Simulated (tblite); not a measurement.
# SiH$_{2}$Br$_{3}$ (charge −1): frequency calculation

System: SiH$_{2}$Br$_{3}$, charge −1.
Method: GFN2-xTB harmonic vibrations, gas phase (tblite 0.8.0).

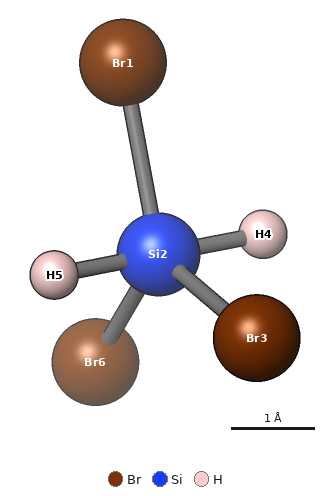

The structure as given in the input (ball-and-stick view, seen at a tilt; atoms are numbered from 1 in the order of the input). Bond lengths as drawn: Br–Si 2.36 Å and H–Si 1.47 Å.

**The input**
```
{"job": {"kind": "ir", "xc": "GFN2-xTB", "basis": "xTB"}, "charge": -1, "multiplicity": 1}
Br    -2.164810    -0.343844    -0.056516
Si     0.093691     0.288174     0.228313
Br     1.821537    -1.082921    -0.622100
H      0.140293    -0.443757     1.500664
H      0.052147     1.021076    -1.043701
Br     0.616664     2.293915     1.364506
```

The first line tells a small driver script what to run in tblite; the rest is the geometry in Å.

Launch command:
```bash
OMP_NUM_THREADS=1 python <driver script> task.json out
```

**Output**
```
mode    cm-1     km/mol
  1      26.6      0.71
  2      27.8      0.68
  3     160.4      0.00
  4     241.6     56.60
  5     326.0     39.95
  6     326.5     39.56
  7     903.6      0.00
  8     907.5      0.04
  9     968.2    970.94
 10     971.4    981.28
 11    2137.5      0.00
 12    2209.8    244.29
ZPE 55.071  H(298)-E 75.112  G(298)-E -32.732 kJ/mol  S 361.71 J/(mol K)
```

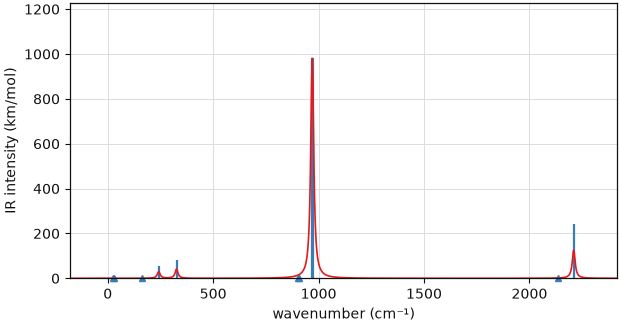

Harmonic infrared spectrum, unscaled: sticks (degenerate modes added up, dark ones marked on the axis) with a Lorentzian envelope of 16 cm⁻¹ full width, scaled to the tallest stick. 12 modes from 27 to 2210 cm⁻¹, none imaginary. The strongest line is at 971 cm⁻¹ (981 km/mol). All modes, in cm⁻¹ (km/mol): 27 (0.7), 28 (0.7), 160 (0.0), 242 (57), 326 (40), 326 (40), 904 (0.0), 908 (0.0), 968 (971), 971 (981), 2138 (0.0), 2210 (244).

**Summary**

- outcome: converged
- total energy: −419.1304 eV
- zero-point energy: 13.1620 kcal/mol
- hardware: 1 CPU thread, shared host
- peak memory: 0.36 GiB

The GFN2-xTB harmonic vibrations run behind this (6 atoms in its input) took 0.16 s of wall time on one thread of Arm Neoverse V2. The machine was shared, so the time is rough.
